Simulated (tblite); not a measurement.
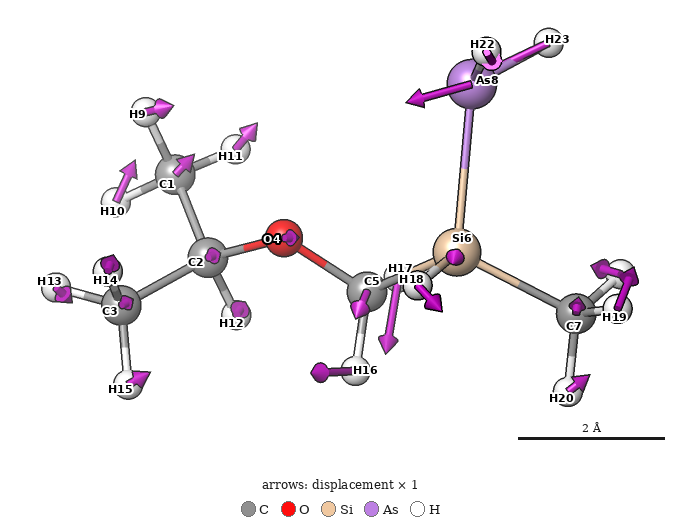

A relaxation of C5H15AsOSi. The starting structure is drawn; purple arrows show the displacements, at their true length. The two geometries are superimposed by the best rigid fit.

The picture is a ball-and-stick view, seen at a tilt.

Method: tblite, GFN2-xTB geometry optimisation, gas phase. 

> What did the optimiser do to the structure, and how much energy did it gain?

The atom that moves furthest after the best rigid fit is an H atom (1.45 Å). Largest moves by element: H 1.45 Å, As 0.97 Å, C 0.59 Å, Si 0.36 Å, O 0.30 Å. Some distances before and after: As–O 3.530 → 2.765 Å, C–Si 1.861 → 1.925 Å, C–C 1.478 → 1.525 Å, As–H 1.541 → 1.496 Å. Bond angles that change, for instance: H–As–H 113.6° → 88.8°, Si–As–H 113.8° → 91.9°, Si–As–H 109.5° → 94.0°. Among other motions, groups turn about C–Si by about 55°, C–O by about 40°, C–C by about 25°. After 173 geometry steps the energy has fallen by 1.703 eV.

Time and hardware: the GFN2-xTB geometry optimisation behind this (23 atoms in its input) took 3 s of wall time on one thread of Arm Neoverse N1, with a peak memory of 0.18 GiB. The host was shared with other jobs, which can slow a run.
